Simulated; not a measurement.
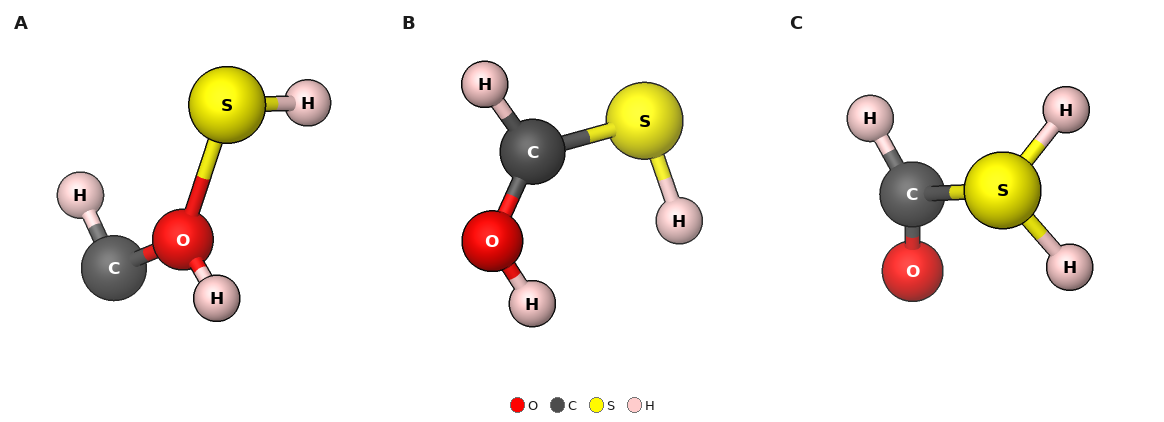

3 stationary structures of one formula. Charge +1, singlet. Geometries: PBE0-D4/def2-TZVP. Electronic energies: ωB97M-V/def2-TZVPP, without zero-point energy. No frequency run is at hand to confirm each as a minimum.

Which is lowest in energy, and by how much?

Answer. B is lowest (Cs); C lies 0.793 eV above it (C1), A lies 5.005 eV above it (C1).

Run times: 3 timed runs behind this (wB97M-V/def2-TZVPP; inputs of 6 atoms) took 5 to 6 s of wall time each, on 2 threads of Arm Neoverse V1. The hosts were shared, so the times are rough. The program was a development build.
